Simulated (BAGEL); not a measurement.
**CH4OZn (SMILES [CH3][Zn][OH]): B3LYP/cc-pVDZ (density fitting with qzvpp-jkfit)**

What is the energy change on altering one bond length of CH4OZn at B3LYP/cc-pVDZ (density fitting with qzvpp-jkfit)? 

The results are computed with BAGEL 1.2.2.

9 further runs of the same task are left out: 5 that didn't finish, 4 set aside as unsound or not needed.

## (1) The system as given

The species is CH4OZn (7 atoms), meant as a singlet with charge 0. SMILES: `[CH3][Zn][OH]`. Geometry: relaxed at PBE0-D4/def2-TZVP.

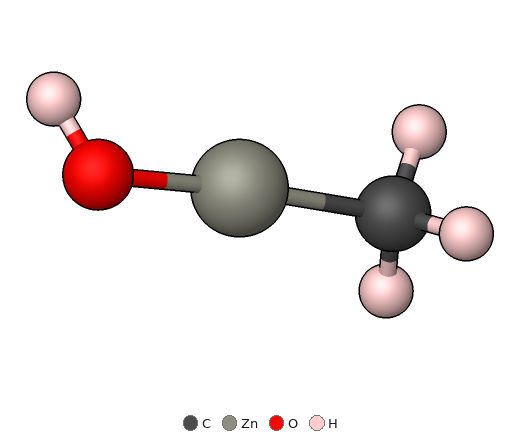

Viewed from a chosen angle; carbon dark grey, zinc grey, oxygen red, hydrogen pink.

## (2) A single-point energy at B3LYP/cc-pVDZ (density fitting with qzvpp-jkfit)

Input file calc.json:

```json
{ "bagel": [

{
  "title": "molecule",
  "basis": "cc-pvdz.json",
  "df_basis": "qzvpp-jkfit",
  "angstrom": true,
  "geometry": [
    { "atom": "C", "xyz": [   -0.984000,    0.656300,   -0.330100 ] },
    { "atom": "Zn", "xyz": [    0.573500,   -0.400800,    0.047300 ] },
    { "atom": "O", "xyz": [    2.028700,   -1.399800,    0.276400 ] },
    { "atom": "H", "xyz": [   -1.755800,    0.047700,   -0.805700 ] },
    { "atom": "H", "xyz": [   -0.734800,    1.481900,   -0.999900 ] },
    { "atom": "H", "xyz": [   -1.397000,    1.075000,    0.590000 ] },
    { "atom": "H", "xyz": [    2.330400,   -1.528500,    1.176300 ] }
  ]
},
{ "title": "ks", "xc_func": "b3lyp" },
{ "title": "print", "file": "orbitals.molden", "orbitals": true }

]}
```

The basis set cc-pVDZ is read from a file made from the Basis Set Exchange's data (not shown).

Command:

```bash
$ BAGEL_NUM_THREADS=1 BAGEL calc.json > calc.out
```

The log of the run:

```text
* using 1 threads per process

  ===============================================================
  ===============================================================

  *** Geometry ***

  { "atom" : "C", "xyz" : [     -1.859491,      1.240227,     -0.623799 ] },
  { "atom" : "Zn", "xyz" : [      1.083758,     -0.757402,      0.089384 ] },
  { "atom" : "O", "xyz" : [      3.833687,     -2.645239,      0.522320 ] },
  { "atom" : "H", "xyz" : [     -3.317981,      0.090140,     -1.522552 ] },
  { "atom" : "H", "xyz" : [     -1.388571,      2.800385,     -1.889537 ] },
  { "atom" : "H", "xyz" : [     -2.639947,      2.031456,      1.114938 ] },
  { "atom" : "H", "xyz" : [      4.403818,     -2.888446,      2.222885 ] },

  Number of auxiliary basis functions:      488

  Since a DF basis is specified, we compute 2- and 3-index integrals:
    o Being stored without compression. Storage requirement is 0.032 GB

  Number of basis functions:       91
  Number of electrons      :       48

    * METHOD: MOLECULE                             0.27

  *** Kohn-Sham DFT ***

    * Removing 11116 points whose weight is below 1.00e-10
    * Grid points: 93226

  === Nuclear Repulsion ===
   171.5615288953

       - DIIS with orbital gradients will be used.

  === KS iteration (b3lyp / cc-pvdz.json) ===
      0      -1670.95619958          0.14958985           0.35
      1      -1677.97571009          0.22777084           0.34
      2      -1635.65386126          0.19459115           0.34
      3      -1844.58111853          0.15786564           0.34
      4      -1893.95489738          0.05289558           0.34
      5      -1879.73859092          0.15758573           0.34
      6      -1879.33458589          0.16133078           0.34
      7      -1884.51335448          0.13304438           0.34
      8      -1892.02011126          0.08876949           0.34
      9      -1892.35539323          0.10007172           0.33
     10      -1890.59866956          0.05008643           0.34
     11      -1887.32858856          0.12449860           0.34
     12      -1887.82933156          0.12484399           0.34
     13      -1889.32870946          0.11737079           0.34
     14      -1885.25037189          0.12690531           0.34
     15      -1887.23880509          0.11918179           0.34
     16      -1874.33700994          0.11751832           0.34
     17      -1877.48667934          0.09391538           0.34
     18      -1892.59609221          0.08478981           0.33
     19      -1894.53586413          0.02936413           0.33
     20      -1895.07752517          0.01757578           0.33
     21      -1895.12968947          0.01341039           0.34
     22      -1895.21088230          0.00726938           0.34
     23      -1895.23783684          0.00400261           0.34
     24      -1895.24316429          0.00058509           0.34
     25      -1895.24328205          0.00007936           0.34
     26      -1895.24328454          0.00002801           0.33
     27      -1895.24328487          0.00001088           0.34
     28      -1895.24328483          0.00001489           0.34
     29      -1895.24328493          0.00000341           0.34
     30      -1895.24328493          0.00000065           0.34
     31      -1895.24328493          0.00000011           0.33
     32      -1895.24328493          0.00000004           0.34
     33      -1895.24328493          0.00000002           0.34
     34      -1895.24328493          0.00000000           0.34
    * SCF iteration converged.

    * Permanent dipole moment:
           (    0.359290,    -0.292380,    -0.440050) a.u.

    * METHOD: KS                                  12.33

    * METHOD: PRINT                                0.01

  ===============================================================
```

Run time: 13 s. Hardware: 1 thread of Arm Neoverse V2, shared host; peak memory 0.42 GiB.

## (3) The distorted shape at the same level

Input file input.json:

```json
{ "bagel": [

{
  "title": "molecule",
  "basis": "cc-pvdz.json",
  "df_basis": "qzvpp-jkfit",
  "angstrom": true,
  "geometry": [
    { "atom": "C", "xyz": [   -1.711623,    1.155816,   -0.444654 ] },
    { "atom": "Zn", "xyz": [   -0.154123,    0.098716,   -0.067254 ] },
    { "atom": "O", "xyz": [    2.028700,   -1.399800,    0.276400 ] },
    { "atom": "H", "xyz": [   -2.483423,    0.547216,   -0.920254 ] },
    { "atom": "H", "xyz": [   -1.462423,    1.981416,   -1.114454 ] },
    { "atom": "H", "xyz": [   -2.124623,    1.574516,    0.475446 ] },
    { "atom": "H", "xyz": [    2.330400,   -1.528500,    1.176300 ] }
  ]
},
{
  "title": "ks",
  "xc_func": "b3lyp"
},
{
  "title": "print",
  "file": "orbitals.molden",
  "orbitals": true
}

]}
```

The basis set cc-pVDZ is read from a file made from the Basis Set Exchange's data (not shown).

Command:

```bash
$ BAGEL_NUM_THREADS=1 BAGEL input.json > input.out
```

The log of the run:

```text
* using 1 threads per process

  ===============================================================
  ===============================================================

  *** Geometry ***

  { "atom" : "C", "xyz" : [     -3.234499,      2.184176,     -0.840274 ] },
  { "atom" : "Zn", "xyz" : [     -0.291250,      0.186546,     -0.127092 ] },
  { "atom" : "O", "xyz" : [      3.833687,     -2.645239,      0.522320 ] },
  { "atom" : "H", "xyz" : [     -4.692989,      1.034088,     -1.739028 ] },
  { "atom" : "H", "xyz" : [     -2.763579,      3.744334,     -2.106013 ] },
  { "atom" : "H", "xyz" : [     -4.014956,      2.975404,      0.898463 ] },
  { "atom" : "H", "xyz" : [      4.403818,     -2.888446,      2.222885 ] },

  Number of auxiliary basis functions:      488

  Since a DF basis is specified, we compute 2- and 3-index integrals:
    o Being stored without compression. Storage requirement is 0.032 GB

  Number of basis functions:       91
  Number of electrons      :       48

    * METHOD: MOLECULE                             0.27

  *** Kohn-Sham DFT ***

    * Removing 10421 points whose weight is below 1.00e-10
    * Grid points: 93921

  === Nuclear Repulsion ===
   143.9917781546

       - DIIS with orbital gradients will be used.

  === KS iteration (b3lyp / cc-pvdz.json) ===
      0      -1663.66451230          0.14392990           0.35
      1      -1652.89886175          0.21924048           0.33
      2      -1684.24513112          0.24264957           0.34
      3      -1852.30097887          0.23070962           0.33
      4      -1875.06429511          0.15903494           0.33
      5      -1869.48433196          0.21624857           0.34
      6      -1876.22569807          0.17338449           0.34
      7      -1720.46963846          0.26597148           0.33
      8      -1893.70572151          0.04724645           0.34
      9      -1885.07821083          0.08924508           0.34
     10      -1894.33775211          0.03896437           0.33
     11      -1895.07903923          0.00999307           0.33
     12      -1895.12106832          0.00562249           0.34
     13      -1895.14119993          0.00307893           0.33
     14      -1895.14126775          0.00371270           0.33
     15      -1895.14477714          0.00015999           0.34
     16      -1895.14478644          0.00002879           0.34
     17      -1895.14478635          0.00003326           0.34
     18      -1895.14478689          0.00000763           0.34
     19      -1895.14478683          0.00001167           0.33
     20      -1895.14478692          0.00000079           0.34
     21      -1895.14478692          0.00000037           0.34
     22      -1895.14478692          0.00000016           0.34
     23      -1895.14478692          0.00000004           0.34
     24      -1895.14478692          0.00000003           0.34
     25      -1895.14478692          0.00000000           0.34
    * SCF iteration converged.

    * Permanent dipole moment:
           (    1.316408,    -0.938583,    -0.172209) a.u.

    * METHOD: KS                                   9.23

    * METHOD: PRINT                                0.01

  ===============================================================
```

Wall time 9.9 s (1 thread of Arm Neoverse V2, shared host); peak memory 0.42 GiB.

## (4) Outcome

At B3LYP/cc-pVDZ (density fitting with qzvpp-jkfit):

| quantity | value |
| --- | --- |
| first shape: total energy | -1895.24328 Eh |
| first shape: dipole moment | 1.62 D |
| first shape: HOMO energy | -7.40 eV |
| first shape: LUMO energy | -0.58 eV |
| first shape: HOMO–LUMO gap | 6.82 eV |
| distorted shape: total energy | -1895.14479 Eh |
| distorted shape: dipole moment | 4.13 D |
| distorted shape: HOMO energy | -5.61 eV |
| distorted shape: LUMO energy | -2.30 eV |
| distorted shape: HOMO–LUMO gap | 3.31 eV |
| energy change with the Zn2–O3 bond stretched from 1.780 to 2.670 Å | 2.680 eV |

**Reading.** With the Zn2–O3 bond stretched from 1.780 to 2.670 Å the energy rises by 2.68 eV (259 kJ/mol). The first shape isn't relaxed at this level, so the change isn't measured from a minimum. A restricted reference can't describe the breaking bond well at this length.
